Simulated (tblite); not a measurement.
## Geometry relaxation, with input and output: C₄H₇F₃Si

- system: C₄H₇F₃Si
- method: GFN2-xTB geometry optimisation, gas phase (tblite 0.8.0)

It belongs to a series of runs on one base structure; here: H on Si replaced by F.

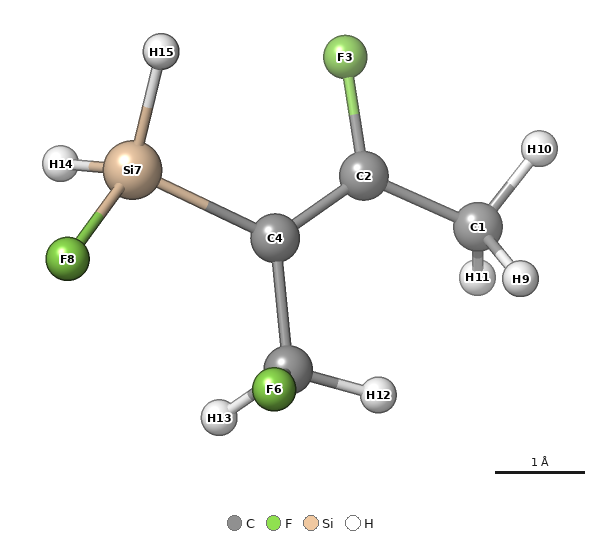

The input geometry (ball-and-stick view, seen at a tilt; atoms are numbered from 1 in the order of the input). Bond lengths as drawn: C–C 1.33 to 1.51 Å, C–F 1.37 to 1.38 Å, C–H 1.09 to 1.14 Å, C–Si 1.85 Å, F–Si 1.68 Å and H–Si 1.48 Å.

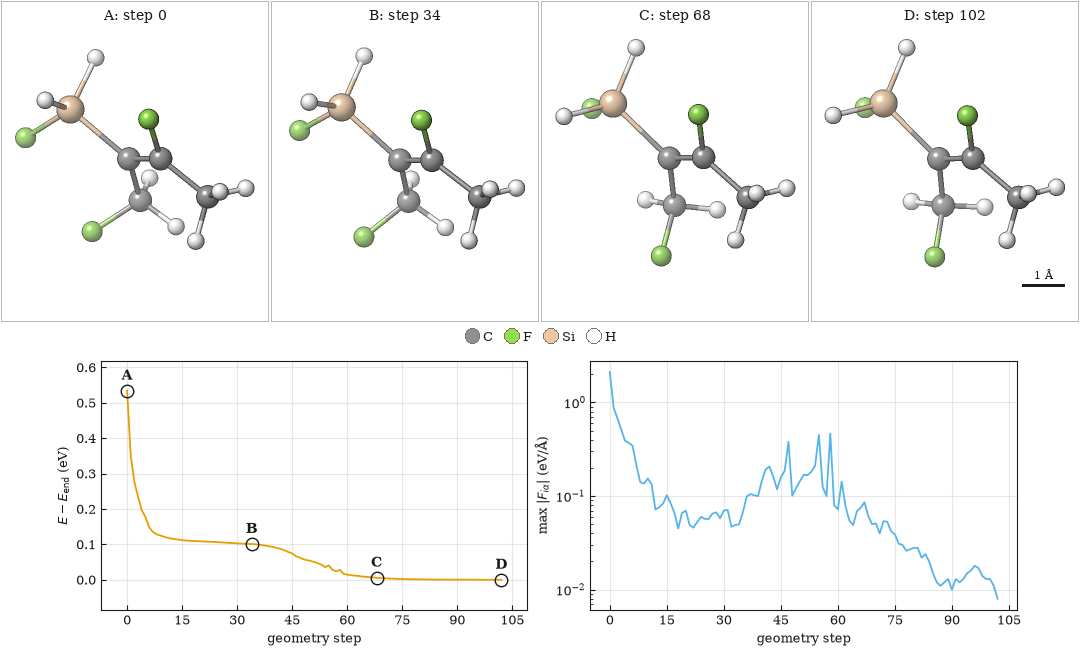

Frames of the relaxation (ball-and-stick view, seen at a tilt) above the curves, on which the letters mark them (steps are counted from 0).

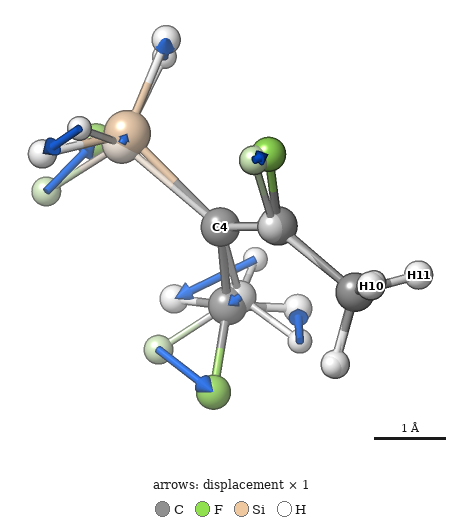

Start (faint) and end (solid) with the displacements as blue arrows, at true length (ball-and-stick view, seen at a tilt). The two geometries are laid on each other by the best rigid fit. The largest move after the best rigid fit is that of H13, 1.31 Å. Largest moves by element: H 1.31 Å, F 1.26 Å, C 0.22 Å, Si 0.16 Å. Distances before and after: Si7–F8 1.682 → 1.615 Å, C1–H10 1.137 → 1.088 Å, C4–Si7 1.852 → 1.886 Å, Si7–H14 1.483 → 1.452 Å. Among the angles that change: F8–Si7–H15 113.0° → 105.2°, C4–C5–F6 105.2° → 111.5°, C2–C1–H11 116.3° → 110.1°. The energy falls by 0.534 eV in 102 geometry steps. Largest force component: 2.1 eV/Å at the start, 0.008 eV/Å at the end. (Atoms are counted from 1 in the order of the input.)

The input that produced these results follows, with the program's output.

The input
```
{"job": {"kind": "relax", "xc": "GFN2-xTB", "basis": "xTB"}, "charge": 0, "multiplicity": 1}
C     -2.021300     0.256700     0.586100
C     -0.694000     0.780500     0.227400
F     -0.494600     2.135000     0.232500
C      0.350900     0.023000    -0.079400
C      0.215000    -1.479100    -0.073200
F      0.510200    -1.874800    -1.363300
Si     2.008300     0.732000    -0.504400
F      2.847400    -0.408300    -1.412000
H     -2.419700    -0.436000    -0.176200
H     -2.725300     1.149100     0.573800
H     -2.114600    -0.185100     1.582500
H     -0.833400    -1.720600     0.187200
H      0.927400    -1.925200     0.652800
H      2.689600     0.977400     0.789500
H      1.749500     1.983400    -1.245100
```

The first line tells a small driver script what to run in tblite; the rest is the geometry in Å.

Run as:
```bash
OMP_NUM_THREADS=1 python <driver script> task.json out
```

Output
```
step      E/eV     max force
  0    -764.35418    2.651
  1    -764.53960    1.162
  2    -764.61274    0.910
  3    -764.65447    0.850
  4    -764.69173    0.481
  5    -764.71101    0.432
  6    -764.73967    0.367
  7    -764.75256    0.241
  8    -764.75958    0.149
  9    -764.76286    0.144
 10    -764.76634    0.159
 11    -764.76951    0.135
 12    -764.77173    0.092
 13    -764.77320    0.092
 14    -764.77457    0.113
 15    -764.77604    0.124
 16    -764.77723    0.093
 17    -764.77797    0.087
 18    -764.77850    0.075
 19    -764.77902    0.073
 20    -764.77958    0.077
 21    -764.78009    0.062
 22    -764.78050    0.058
 23    -764.78089    0.055
 24    -764.78138    0.063
 25    -764.78201    0.069
 26    -764.78271    0.061
 27    -764.78335    0.068
 28    -764.78392    0.079
 29    -764.78454    0.077
 30    -764.78524    0.071
 31    -764.78589    0.073
 32    -764.78637    0.048
 33    -764.78673    0.054
 34    -764.78718    0.059
 35    -764.78793    0.077
 36    -764.78915    0.109
 37    -764.79068    0.108
 38    -764.79225    0.117
 39    -764.79388    0.122
 40    -764.79605    0.160
 41    -764.79871    0.238
 42    -764.80145    0.295
 43    -764.80540    0.228
 44    -764.81005    0.188
 45    -764.81351    0.211
 46    -764.82134    0.246
 47    -764.82534    0.398
 48    -764.82989    0.141
 49    -764.83268    0.137
 50    -764.83474    0.151
 51    -764.83790    0.188
 52    -764.84111    0.182
 53    -764.84562    0.205
 54    -764.85243    0.234
 55    -764.84782    0.485
 56    -764.86035    0.147
 57    -764.86407    0.113
 58    -764.86027    0.582
 59    -764.87142    0.085
 60    -764.87353    0.079
 61    -764.87520    0.187
 62    -764.87635    0.093
 63    -764.87723    0.067
 64    -764.87886    0.069
 65    -764.87968    0.076
 66    -764.88055    0.082
 67    -764.88149    0.093
 68    -764.88258    0.073
 69    -764.88327    0.062
 70    -764.88385    0.060
 71    -764.88441    0.045
 72    -764.88493    0.066
 73    -764.88538    0.063
 74    -764.88575    0.047
 75    -764.88607    0.045
 76    -764.88634    0.038
 77    -764.88657    0.034
 78    -764.88675    0.033
 79    -764.88690    0.032
 80    -764.88702    0.029
 81    -764.88716    0.030
 82    -764.88731    0.028
 83    -764.88745    0.028
 84    -764.88755    0.020
 85    -764.88762    0.017
 86    -764.88765    0.016
 87    -764.88768    0.014
 88    -764.88772    0.014
 89    -764.88776    0.015
 90    -764.88780    0.014
 91    -764.88783    0.014
 92    -764.88787    0.015
 93    -764.88790    0.016
 94    -764.88794    0.017
 95    -764.88799    0.020
 96    -764.88803    0.021
 97    -764.88808    0.020
 98    -764.88814    0.015
 99    -764.88819    0.016
100    -764.88824    0.014
101    -764.88827    0.011
102    -764.88829    0.009
```

Trajectory as extended XYZ (Å, eV, eV/Å), 7 of the 103 frames kept, from step=0 to step=102
```
15
Properties=species:S:1:pos:R:3:forces:R:3 step=0 energy=-764.35418
C    -2.0213    0.2567    0.5861   -2.1250   1.5730  -0.1940
C    -0.6940    0.7805    0.2274    0.8760  -0.2390   0.0030
F    -0.4946    2.1350    0.2325   -0.5600  -0.4580   0.1080
C     0.3509    0.0230   -0.0794   -0.1300  -0.5170   0.3450
C     0.2150   -1.4791   -0.0732   -0.1810   0.7430   0.0540
F     0.5102   -1.8748   -1.3633   -0.2390  -0.5710   0.5580
Si    2.0083    0.7320   -0.5044    1.1820  -0.0130  -0.7240
F     2.8474   -0.4083   -1.4120   -0.7880   1.3750   1.0500
H    -2.4197   -0.4360   -0.1762    0.3110   0.2430   0.3900
H    -2.7253    1.1491    0.5738    0.5870  -0.9210   0.1000
H    -2.1146   -0.1851    1.5825    0.3020   0.0330  -0.2350
H    -0.8334   -1.7206    0.1872    0.6160  -0.5260  -0.3490
H     0.9274   -1.9252    0.6528   -0.2890  -0.0120  -0.6180
H     2.6896    0.9774    0.7895    0.0760  -0.2220  -0.4780
H     1.7495    1.9834   -1.2451    0.3640  -0.4890  -0.0100
15
Properties=species:S:1:pos:R:3:forces:R:3 step=17 energy=-764.77797
C    -2.1115    0.3256    0.5811    0.0120  -0.0110   0.0140
C    -0.7193    0.7428    0.2356    0.0010   0.0090  -0.0110
F    -0.5521    2.0900    0.2760   -0.0270   0.0220   0.0160
C     0.3399   -0.0014   -0.0663    0.0080   0.0270  -0.0320
C     0.2223   -1.4957   -0.0898    0.0140  -0.0080   0.0210
F     0.4847   -1.9886   -1.3460   -0.0060  -0.0050   0.0090
Si    2.0120    0.7923   -0.4753    0.0150   0.0230   0.0030
F     2.8648   -0.2666   -1.3312   -0.0090  -0.0140   0.0220
H    -2.4948   -0.3893   -0.1436   -0.0020   0.0240  -0.0210
H    -2.7600    1.1978    0.5942    0.0260   0.0230  -0.0150
H    -2.1376   -0.1388    1.5662   -0.0130   0.0080   0.0310
H    -0.7786   -1.8454    0.1770   -0.0140  -0.0240  -0.0060
H     0.9585   -1.9437    0.5856    0.0660  -0.0480  -0.0310
H     2.7976    0.9702    0.7422   -0.0530   0.0030  -0.0150
H     1.8696    1.9587   -1.3276   -0.0170  -0.0290   0.0150
15
Properties=species:S:1:pos:R:3:forces:R:3 step=34 energy=-764.78718
C    -2.1194    0.3495    0.5847   -0.0010  -0.0180  -0.0010
C    -0.7178    0.7275    0.2428    0.0150   0.0010   0.0060
F    -0.5212    2.0733    0.2865   -0.0390   0.0150   0.0100
C     0.3339   -0.0231   -0.0660    0.0380   0.0260   0.0030
C     0.2507   -1.5187   -0.1051   -0.0160  -0.0040  -0.0230
F     0.4232   -1.9788   -1.3901   -0.0160  -0.0030  -0.0380
Si    1.9915    0.7969   -0.4664    0.0290   0.0160   0.0160
F     2.8738   -0.2916   -1.2524    0.0280  -0.0040   0.0130
H    -2.5208   -0.3526   -0.1409    0.0010  -0.0290  -0.0360
H    -2.7340    1.2455    0.5864   -0.0250   0.0220  -0.0020
H    -2.1738   -0.1073    1.5717    0.0240  -0.0040   0.0320
H    -0.7160   -1.9057    0.2282   -0.0300   0.0080   0.0500
H     1.0598   -1.9585    0.4889   -0.0150  -0.0180  -0.0090
H     2.7211    1.0256    0.7765   -0.0040   0.0280  -0.0380
H     1.8446    1.9260   -1.3665    0.0110  -0.0340   0.0170
15
Properties=species:S:1:pos:R:3:forces:R:3 step=51 energy=-764.83790
C    -2.0862    0.3242    0.5664    0.0120  -0.0100   0.0130
C    -0.6753    0.7109    0.2758   -0.0580   0.0140  -0.0270
F    -0.4764    2.0530    0.3589   -0.0110   0.0140   0.0500
C     0.3813   -0.0398   -0.0239   -0.0510  -0.0100   0.0220
C     0.2154   -1.5239   -0.1802    0.0140  -0.0750  -0.0280
F    -0.1898   -1.8182   -1.4723    0.0090   0.0110   0.1450
Si    2.0197    0.8218   -0.3956    0.0630  -0.0040  -0.0130
F     3.0575   -0.3547   -0.7697   -0.0380   0.0340  -0.0020
H    -2.4502   -0.4131   -0.1453    0.0500   0.0140  -0.0150
H    -2.7145    1.2107    0.5124    0.0040  -0.0220   0.0110
H    -2.1639   -0.0962    1.5704   -0.0150   0.0150  -0.0140
H    -0.5654   -1.9239    0.4835    0.1690   0.0070  -0.0820
H     1.1653   -2.0540   -0.0287   -0.1610   0.0900  -0.0190
H     2.5992    1.4375    0.7941   -0.0780  -0.0370  -0.0830
H     1.8787    1.6736   -1.5676    0.0900  -0.0410   0.0410
15
Properties=species:S:1:pos:R:3:forces:R:3 step=68 energy=-764.88258
C    -2.0746    0.2968    0.5544    0.0120   0.0260  -0.0020
C    -0.6688    0.7214    0.3168    0.0100   0.0250  -0.0140
F    -0.4781    2.0514    0.5108   -0.0100   0.0240  -0.0150
C     0.3825   -0.0110   -0.0434    0.0020  -0.0160   0.0090
C     0.1941   -1.4869   -0.2563    0.0200  -0.0130  -0.0220
F    -0.6526   -1.7361   -1.3200    0.0030   0.0160  -0.0060
Si    2.0461    0.8190   -0.3759   -0.0520   0.0060   0.0040
F     3.1193   -0.3855   -0.4006    0.0020  -0.0040   0.0310
H    -2.3696   -0.4630   -0.1638   -0.0160   0.0010   0.0210
H    -2.7236    1.1630    0.4546   -0.0520  -0.0060   0.0080
H    -2.1881   -0.1052    1.5618   -0.0020  -0.0100  -0.0010
H    -0.2697   -1.9702    0.6133    0.0610   0.0290  -0.0150
H     1.1416   -1.9730   -0.4969    0.0010  -0.0230   0.0040
H     2.4232    1.6837    0.7312    0.0250  -0.0490  -0.0480
H     2.1140    1.4036   -1.7080   -0.0040  -0.0060   0.0470
15
Properties=species:S:1:pos:R:3:forces:R:3 step=85 energy=-764.88762
C    -2.0856    0.2990    0.5572    0.0000   0.0020  -0.0050
C    -0.6837    0.7305    0.3050   -0.0020   0.0030  -0.0090
F    -0.4995    2.0627    0.4925    0.0050   0.0020  -0.0030
C     0.3711    0.0014   -0.0536    0.0030   0.0030   0.0010
C     0.2058   -1.4752   -0.2799    0.0090   0.0030   0.0000
F    -0.7108   -1.7335   -1.2802    0.0010  -0.0030   0.0050
Si    2.0469    0.8102   -0.3617   -0.0040   0.0150  -0.0050
F     3.1026   -0.4103   -0.3133    0.0040  -0.0020  -0.0070
H    -2.3838   -0.4676   -0.1519   -0.0060  -0.0080   0.0060
H    -2.7493    1.1551    0.4627   -0.0040   0.0040   0.0070
H    -2.1828   -0.1024    1.5669    0.0030   0.0000  -0.0020
H    -0.1695   -1.9826    0.6167   -0.0030  -0.0010   0.0020
H     1.1452   -1.9320   -0.5970   -0.0060  -0.0140  -0.0070
H     2.4380    1.6949    0.7199   -0.0070  -0.0010   0.0130
H     2.1508    1.3579   -1.7053    0.0080  -0.0040   0.0030
15
Properties=species:S:1:pos:R:3:forces:R:3 step=102 energy=-764.88829
C    -2.0846    0.3006    0.5589    0.0010   0.0010  -0.0020
C    -0.6861    0.7314    0.2868    0.0000   0.0010   0.0030
F    -0.5018    2.0660    0.4593    0.0020   0.0010   0.0010
C     0.3691    0.0005   -0.0673    0.0010   0.0020  -0.0030
C     0.2056   -1.4777   -0.2830    0.0050   0.0000  -0.0050
F    -0.7249   -1.7446   -1.2682   -0.0030  -0.0010   0.0080
Si    2.0466    0.8122   -0.3584    0.0010   0.0040   0.0060
F     3.1035   -0.4076   -0.3136    0.0000  -0.0040  -0.0040
H    -2.3948   -0.4683   -0.1428   -0.0020   0.0010   0.0010
H    -2.7500    1.1568    0.4758   -0.0010  -0.0020  -0.0010
H    -2.1637   -0.0996    1.5708   -0.0010  -0.0020  -0.0040
H    -0.1549   -1.9811    0.6219   -0.0020  -0.0020   0.0030
H     1.1406   -1.9351   -0.6124    0.0010  -0.0030   0.0000
H     2.4202    1.6800    0.7440    0.0010   0.0000  -0.0040
H     2.1708    1.3743   -1.6938   -0.0020   0.0030   0.0030
```

Summary

| quantity | value |
| --- | --- |
| outcome | converged |
| total energy | −764.8883 eV |
| hardware | 1 CPU thread, shared host |
| wall time | 0.77 s |
| peak memory | 0.18 GiB |

Hardware: one thread of Arm Neoverse V1. The machine was shared with other jobs.
